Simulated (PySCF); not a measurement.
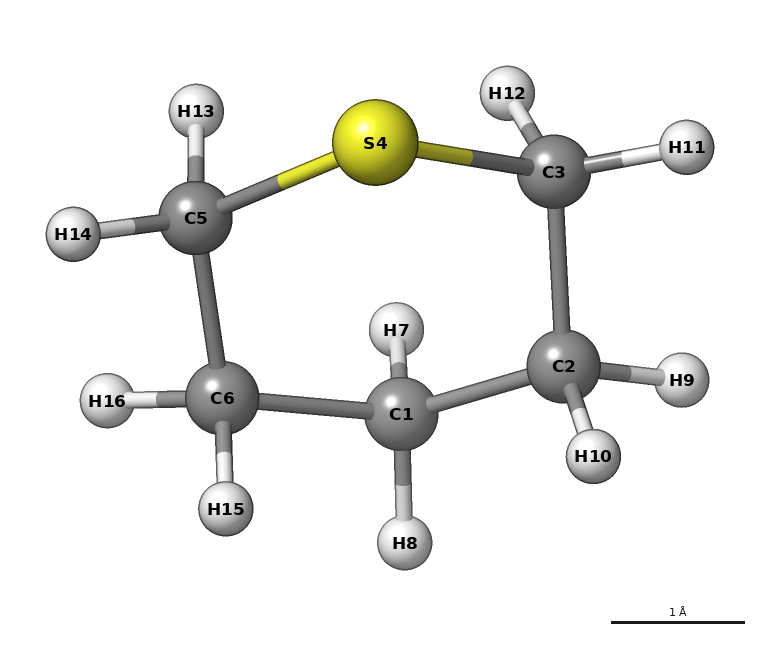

Numbered structure. Geometry: a frame of a GFN2-xTB molecular-dynamics simulation, not a minimum.

What is the geometry at C3?

C3 has 4 neighbours (C2 at 1.53, S4 at 1.91, H11 at 1.09, H12 at 1.11 Å); the arrangement is tetrahedral.

Describe the coordination of atom 6.

C6 has 4 neighbours (C1 at 1.58, C5 at 1.52, H15 at 1.08, H16 at 1.10 Å); the arrangement is tetrahedral.

What is the geometry at C2?

C2 has 4 neighbours (C1 at 1.50, C3 at 1.53, H9 at 1.10, H10 at 1.06 Å); the arrangement is tetrahedral.

How are the neighbours of atom 4 arranged?

S4 has 2 neighbours (C3 at 1.91, C5 at 1.84 Å); the arrangement is bent.

What is the dihedral angle C2–C3–S4–C5?

61° in size, that is gauche.

Timing: the PBE0/pcSseg-1 NMR shielding run behind this (16 atoms in its input) took 52 s of wall time on one thread (processor not recorded).
